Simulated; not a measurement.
# CsPbCl3 (model cell, started as cubic perovskite with Pb in the octahedra): a soft mode frozen in, part 2 of 3

Which phase does CsPbCl3 (model cell, started as cubic perovskite with Pb in the octahedra) fall into along its unstable mode, and how much energy does it gain?

DFT PBE, scalar-relativistic, plane waves, PAW; PAW set soft_1.

So far, highest frequency on the path or at a solved wavevector (cm⁻¹): step 2 (phonons on a q mesh) 248. Also lowest frequency on the path (cm⁻¹): step 2 -43.7.

### Step 6. Relaxing from the distorted cell

Starting from the lowest point found, all atoms and the cell are let go, so that strain and other modes of the same symmetry can join in.

Contents of input.yaml:

```yaml
crystal:
  lattice:
    - [5.7354216158, 5.7354216158, 0.0]
    - [5.7354216158, 0.0, 5.7354216158]
    - [5.7354216158, 0.0, -5.7354216158]
  atoms:
    - { symbol: Cs, position: [0.0, 0.0, 0.0] }
    - { symbol: Cs, position: [0.0, 0.5, 0.5] }
    - { symbol: Pb, position: [0.5, 0.25, 0.75] }
    - { symbol: Pb, position: [0.5, 0.75, 0.25] }
    - { symbol: Cl, position: [0.5, -0.0523065295, -0.0523065295] }
    - { symbol: Cl, position: [0.5, 0.5523065295, 0.5523065295] }
    - { symbol: Cl, position: [0.0, 0.5, 0.0] }
    - { symbol: Cl, position: [0.0, 0.0, 0.5] }
    - { symbol: Cl, position: [0.5, 0.0523065295, 0.4476934705] }
    - { symbol: Cl, position: [0.5, 0.4476934705, 0.0523065295] }
kpoints:
  mp_grid: { grid: [6, 6, 6] }
hamiltonian:
  xc: pbe
  pseudopotentials: { kind: paw, paw: { folder: soft_1 } }
scf:
  occupations: { method: fixed }
output:
  forces: true
  stress: true
  eigenvalues: true
relax:
  adjacent_minimum: "off"
  f_tol: 0.002
  max_steps: 120
  cell: { stress_tol: 0.03 }
```

Command:

```console
$ dft run input.yaml --threads 8 --pin off --max-ram 16384MiB --backend cpu --events-out ev --progress --plain --runs-dir out
```

Numbers of over 12 decimals in the logs are rounded to 6 here.

The log of the run:

```text
[...]
Crystal: 10 atoms, lattice volume = 377.334 Å³
Basis set: ecut = 420 eV, 7391 PW (Γ), exchange–correlation on 120×120×120 points (8 copies of the dense FFT grid, shifted against one another)
Bands: 54, of which v1, the nominal top of the filled ones, is band 44 counted from 1 (43 counted from 0)
Symmetry: 16 space group operations
[...]
k-points: 30 of 216
[...]
SCF iter   1: F=—  HF=-41654.163790 eV  |F-HF|=—  |Δ(HF+E_count)|=         —  Δρ=2.27e-2  dr2=4.70e0  ethr=3.10e-3  ⟨swp⟩=6.1  Hψ=6100  notcnv=0  defer=201
[...]
SCF iter   8: F=-41651.892718 eV  HF=-41651.892718 eV  |F-HF|=1.87e-8  |Δ(HF+E_count)|=   5.66e-7  Δρ=2.51e-6  dr2=3.50e-8  ethr=1.14e-10  ⟨swp⟩=19.4  Hψ=11805  notcnv=0
SCF 1 converged in 8 iterations: F = -41651.892718 eV  dr2 = 3.50e-8
[...]
relax step   1: F+E_penalty+E_count = -41651.89271777 eV  Δ(F+E_penalty+E_count) = +0.000e0 eV  max|allowed force component| = 1.053e-2 eV/Å  Δτ_max = 0.0000 Å  P = -0.391 GPa  Ω = 377.334 Å³  (8 SCF iters, dr2 threshold 1.00e-7 eV, accepted)
Crystal: 10 atoms, lattice volume = 372.765 Å³
Basis set: ecut = 420 eV, 7303 PW (Γ), exchange–correlation on 120×120×120 points (8 copies of the dense FFT grid, shifted against one another)
[...]
iter 1 solved again at ethr=1.25e-6 eV; its pass at ethr=3.10e-3 eV (dr2=1.10e-3 eV) is discarded
[...]
SCF iter   5: F=-41651.910631 eV  HF=-41651.910631 eV  |F-HF|=6.03e-8  |Δ(HF+E_count)|=   1.01e-6  Δρ=4.30e-6  dr2=7.86e-8  ethr=1.14e-9  ⟨swp⟩=16.3  Hψ=10418  notcnv=0
SCF 2 converged in 5 iterations: F = -41651.910631 eV  dr2 = 7.86e-8
[...]
relax step   2: F+E_penalty+E_count = -41651.91063074 eV  Δ(F+E_penalty+E_count) = -1.791e-2 eV  max|allowed force component| = 4.599e-3 eV/Å  Δτ_max = 0.0071 Å  P = -0.168 GPa  Ω = 372.765 Å³  energy of the carried Pulay correction = +2.076e-4 eV  (5 SCF iters, dr2 threshold 1.00e-6 eV, accepted)
Crystal: 10 atoms, lattice volume = 368.556 Å³
Basis set: ecut = 420 eV, 7255 PW (Γ), exchange–correlation on 120×120×120 points (8 copies of the dense FFT grid, shifted against one another)
[...]
SCF iter   5: F=-41651.919314 eV  HF=-41651.919314 eV  |F-HF|=2.76e-7  |Δ(HF+E_count)|=   1.25e-6  Δρ=7.46e-6  dr2=1.79e-7  ethr=2.94e-10  ⟨swp⟩=16.4  Hψ=12068  notcnv=0
SCF 3 converged in 5 iterations: F = -41651.919314 eV  dr2 = 1.79e-7
relax step   3: F+E_penalty+E_count = -41651.91931388 eV  Δ(F+E_penalty+E_count) = -8.683e-3 eV  max|allowed force component| = 1.800e-2 eV/Å  Δτ_max = 0.0291 Å  P = +0.021 GPa  Ω = 368.556 Å³  energy of the carried Pulay correction = +4.027e-4 eV  (5 SCF iters, dr2 threshold 2.59e-7 eV, accepted)
[...]
relax step   4: F+E_penalty+E_count = -41651.92040347 eV  Δ(F+E_penalty+E_count) = -1.090e-3 eV  max|allowed force component| = 7.088e-3 eV/Å  Δτ_max = 0.0237 Å  P = +0.013 GPa  Ω = 368.131 Å³  energy of the carried Pulay correction = +4.226e-4 eV  (6 SCF iters, dr2 threshold 2.02e-8 eV, accepted)
[...]
relax step   5: F+E_penalty+E_count = -41651.92058772 eV  Δ(F+E_penalty+E_count) = -1.842e-4 eV  max|allowed force component| = 6.680e-4 eV/Å  Δτ_max = 0.0152 Å  P = -0.002 GPa  Ω = 368.015 Å³  energy of the carried Pulay correction = +4.280e-4 eV  (5 SCF iters, dr2 threshold 3.14e-9 eV, accepted)
Basis set: ecut = 420 eV, 7207 PW (Γ), exchange–correlation on 120×108×108 points (8 copies of the dense FFT grid, shifted against one another)
[...]
SCF iter   4: F=-41651.920184 eV  HF=-41651.920184 eV  |F-HF|=2.40e-10  |Δ(HF+E_count)|=   8.91e-8  Δρ=1.06e-7  dr2=2.57e-11  ethr=1.00e-12  ⟨swp⟩=19.0  Hψ=13566  notcnv=0
SCF 6 converged in 4 iterations: F = -41651.920184 eV  dr2 = 2.57e-11
relax step   6: F+E_penalty+E_count = -41651.92018430 eV  Δ(F+E_penalty+E_count) = +4.034e-4 eV  max|allowed force component| = 6.629e-4 eV/Å  Δτ_max = 0.0000 Å  P = -0.003 GPa  Ω = 368.015 Å³  stress off target by 3.17e-3 GPa  SCF on the basis re-selected at this cell (its energy is not comparable with the rows above)  (4 SCF iters)
basis re-selected at this cell: Δ(F+E_penalty+E_count) = +4.034e-4 eV, ΔP = -0.001 GPa vs the last step (what re-selecting the basis moved, of the pressure what is left beyond the Pulay correction that the steps carried, after the strain that the cell walked since its last selection, with what the two solves' SCF thresholds leave and, on support functions, any second-order correction that the steps lacked; it is no measure of the basis error at this ecutwfc). The dense FFT grid was sized anew with the basis: this SCF ran on 60×54×54 points, the steps before it on 60×60×60, so part of this shift can come from that change (see relax.cell in the input reference). [rest of the remark cut]
SCF converged after 4 iterations
Free energy (F): -41651.920184 eV
[...]
Internal energy: -41651.920184 eV  (E = F + TS)
E sigma→0 (E₀):  -41651.920184 eV
Fermi energy:    3.035113 eV
[...]
--- Forces (eV/Å), atoms counted from 1 ---
  atom   1  Cs     0.00000000     0.00000000     0.00000000
  atom   2  Cs     0.00000000     0.00000000     0.00000000
  atom   3  Pb     0.00000000     0.00000000    -0.00000000
  atom   4  Pb     0.00000000     0.00000000     0.00000000
  atom   5  Cl     0.00066288    -0.00000000     0.00000000
  atom   6  Cl    -0.00066288    -0.00000000     0.00000000
  atom   7  Cl     0.00000000     0.00000000     0.00000000
  atom   8  Cl     0.00000000     0.00000000     0.00000000
  atom   9  Cl     0.00000000    -0.00000000    -0.00066288
  atom  10  Cl     0.00000000    -0.00000000     0.00066288
  max |Σ_I F_I| component: 1.63e-19 eV/Å
--- Stress (GPa, compression-positive) ---
       -0.003168       0.000000       0.000000
        0.000000      -0.001869       0.000000
        0.000000       0.000000      -0.003168
  P = ⅓ Tr σ = -0.0027 GPa (-0.027 kbar)
--- Band table (eV; the first three rows and the last of 30) ---
  k-point 0: bands = [... 40 lower, 1.4368, 1.4576, 1.4576, 3.0351, 5.4333, 5.6453, 5.6453, 7.2260, ... 6 higher]
  k-point 1: bands = [... 40 lower, 1.4203, 1.4356, 1.4952, 2.7442, 5.7061, 5.8459, 5.9135, 7.3940, ... 6 higher]
  k-point 2: bands = [... 40 lower, 1.3582, 1.3806, 1.5489, 2.1558, 6.3451, 6.3864, 6.5438, 7.6594, ... 6 higher]
  k-point 29: bands = [... 40 lower, 1.2939, 1.3796, 1.8977, 2.4112, 6.0050, 6.0050, 6.2270, 8.1758, ... 6 higher]
--- Relaxed structure (5 steps of the walk, 5 accepted, 1 SCFs on fresh bases) ---
  F+E_penalty+E_count = -41651.92018430 eV   max|allowed force component| = 6.629e-4 eV/Å   (the final SCF, on the basis selected at the relaxed cell)
  cell:  # Å, volume = 368.0151 Å³
    - [5.633671, 5.797660, 0]
    - [5.633671, 0.0, 5.633671]
    - [5.633671, 0.0, -5.633671]
  atoms:
    - { symbol: Cs, position: [0, 0, 0] }
    - { symbol: Cs, position: [0, 0.5, 0.5] }
    - { symbol: Pb, position: [0.5, 0.250000, 0.750000] }
    - { symbol: Pb, position: [0.5, 0.750000, 0.250000] }
    - { symbol: Cl, position: [0.5, -0.058859, -0.058859] }
    - { symbol: Cl, position: [0.5, 0.558859, 0.558859] }
    - { symbol: Cl, position: [0, 0.5, 0.0] }
    - { symbol: Cl, position: [0, 0.0, 0.5] }
    - { symbol: Cl, position: [0.5, 0.058859, 0.441141] }
    - { symbol: Cl, position: [0.5, 0.441141, 0.058859] }
```

Wall time 36 s (8 threads of Arm Neoverse V1, shared host); peak memory 1.5 GiB; 4.7 min of CPU time.

The steps of the relaxation:

```
step  energy less that of the first step (eV)  largest force component (eV/Å)  pressure (GPa)  volume (Å³)
   1                                   0.0000                          0.0105           -0.39       377.33
   2                                  -0.0179                          0.0046           -0.17       372.77
   3                                  -0.0266                          0.0180            0.02       368.56
   4                                  -0.0277                          0.0071            0.01       368.13
   5                                  -0.0279                          0.0007            0.00       368.02
  6*                                  -0.0275                          0.0007            0.00       368.02
```

Relaxation steps marked * repeat the geometry before them on a plane-wave basis chosen anew for their cell, so energy and pressure can jump there.

Forces are held to the 16 operations that the run works with; a distortion that breaks them can't arise in this run.

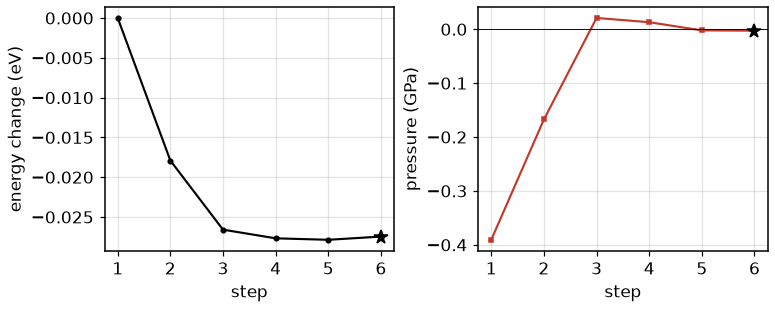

Energy and pressure along the relaxation. Stars mark steps on a basis chosen anew.

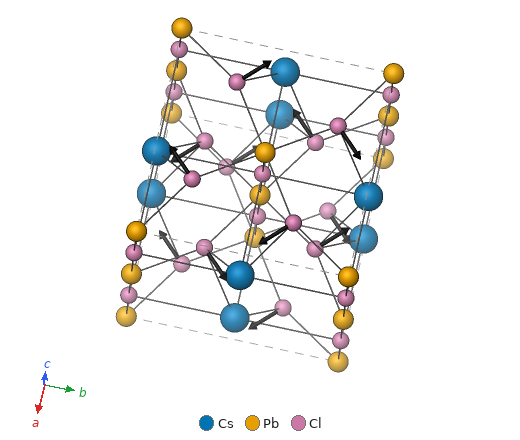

Displacements in the relaxation, exaggerated, measured against the changing cell; the longest in the cell stands for 0.07 Å. Some periodic images of atoms are drawn too.

```
conventional cell, symmetrised  before   after  change
                         a (Å)   8.111   7.967  -1.8 %
                         b (Å)   8.111   7.967  -1.8 %
                         c (Å)  11.471  11.595  +1.1 %
              volume (Å³/atom)   37.73   36.80  -2.5 %
```

The atoms that moved most (Å, as changes of fractional coordinates times the final cell):

```
atom      dx     dy      dz  length
 Cl6   0.074  0.000   0.000   0.074
 Cl9   0.000  0.000   0.074   0.074
Cl10   0.000  0.000  -0.074   0.074
 Cl5  -0.074  0.000   0.000   0.074
```

The relaxed structure:

```cif
data_structure
_symmetry_space_group_name_H-M 'P 1'
_symmetry_Int_Tables_number 1
_cell_length_a 8.0840
_cell_length_b 7.9672
_cell_length_c 7.9672
_cell_angle_alpha 90.000
_cell_angle_beta 60.477
_cell_angle_gamma 60.477
_cell_volume 368.02
loop_
_atom_site_label
_atom_site_type_symbol
_atom_site_fract_x
_atom_site_fract_y
_atom_site_fract_z
_atom_site_occupancy
Cs1 Cs 0.00000 0.00000 0.00000 1
Cs2 Cs 0.00000 0.50000 0.50000 1
Pb3 Pb 0.50000 0.25000 0.75000 1
Pb4 Pb 0.50000 0.75000 0.25000 1
Cl5 Cl 0.50000 0.94114 0.94114 1
Cl6 Cl 0.50000 0.55886 0.55886 1
Cl7 Cl 0.00000 0.50000 0.00000 1
Cl8 Cl 0.00000 0.00000 0.50000 1
Cl9 Cl 0.50000 0.05886 0.44114 1
Cl10 Cl 0.50000 0.44114 0.05886 1
```

Numbers from this step:

```
pressure          : -0.002735 GPa
gap on the k-mesh : 2.398 eV
volume per atom   : 36.80 Å³
```

The distorted start has space group I4/mcm; the relaxation ends in I4/mcm.

### Step 7. The new phase in its own primitive cell

The relaxed structure is symmetrised, reduced to its primitive cell and relaxed tightly, as its phonons need.

input.yaml, the sections that differ from step 6:

```yaml
crystal:
  lattice:
    - [-3.9836070604, 3.9836070604, 5.797659647]
    - [3.9836070604, -3.9836070604, 5.797659647]
    - [3.9836070604, 3.9836070604, -5.797659647]
  atoms:
    - { symbol: Cs, position: [0.75, 0.25, 0.5] }
    - { symbol: Cs, position: [0.25, 0.75, 0.5] }
    - { symbol: Pb, position: [0.0, 0.0, 0.0] }
    - { symbol: Pb, position: [0.5, 0.5, 0.0] }
    - { symbol: Cl, position: [0.8088593284, 0.3088593284, 0.1177186568] }
    - { symbol: Cl, position: [0.1911406716, 0.6911406716, 0.8822813432] }
    - { symbol: Cl, position: [0.75, 0.75, 0.0] }
    - { symbol: Cl, position: [0.25, 0.25, 0.0] }
    - { symbol: Cl, position: [0.3088593284, 0.1911406716, 0.5] }
    - { symbol: Cl, position: [0.6911406716, 0.8088593284, 0.5] }
relax:
  adjacent_minimum: "off"
  f_tol: 0.001
  max_steps: 60
  cell: { stress_tol: 0.01 }
# kpoints, hamiltonian, scf, output: as in step 6
```

The log of the run:

```text
[...]
Crystal: 10 atoms, lattice volume = 368.015 Å³
Basis set: ecut = 420 eV, 7207 PW (Γ), exchange–correlation on 120×120×120 points (8 copies of the dense FFT grid, shifted against one another)
Bands: 54, of which v1, the nominal top of the filled ones, is band 44 counted from 1 (43 counted from 0)
Symmetry: 16 space group operations
[...]
k-points: 30 of 216
[...]
- { symbol: Cs, position: [0.250000, 0.75, 0.5] }
    - { symbol: Pb, position: [0.0, 0.0, 0.0] }
    - { symbol: Pb, position: [0.5, 0.5, 0.0] }
    - { symbol: Cl, position: [0.808859, 0.308859, 0.117719] }
    - { symbol: Cl, position: [0.191141, 0.6911406716, 0.882281] }
    - { symbol: Cl, position: [0.75, 0.75, 0.0] }
    - { symbol: Cl, position: [0.25, 0.25, 0.0] }
    - { symbol: Cl, position: [0.3088593284, 0.1911406716, 0.5] }
    - { symbol: Cl, position: [0.6911406716, 0.808859, 0.5] }
[key lines of the parts left out:]
SCF converged after 5 iterations
Free energy (F): -41651.920184 eV
Fermi energy:    3.035114 eV
P = ⅓ Tr σ = -0.0027 GPa (-0.027 kbar)
```

Run time: 14 s. Hardware: 8 threads; peak memory 1.5 GiB.

Little changed from the start: no atom moved by 0.005 Å and no cell edge by 0.1 %.

This step gave:

```yaml
direct_gap_on_mesh: 2.398 eV
```

The largest force component left is 0.47 meV/Å and the pressure is -0.003 GPa, within the tolerances set. The cell now holds 36.80 Å³/atom.

(Part 2 of 3 ends here.)

[Logs are printed without paths, hosts, clocks, repeated set-up lines and the standing remarks that a program may print on its own settings, such as how far it seeks lower states.]

[Hosts, paths, dates, database ids (printed as entryN), source tags and the programs' standing remarks are cut or masked in the printed files.]
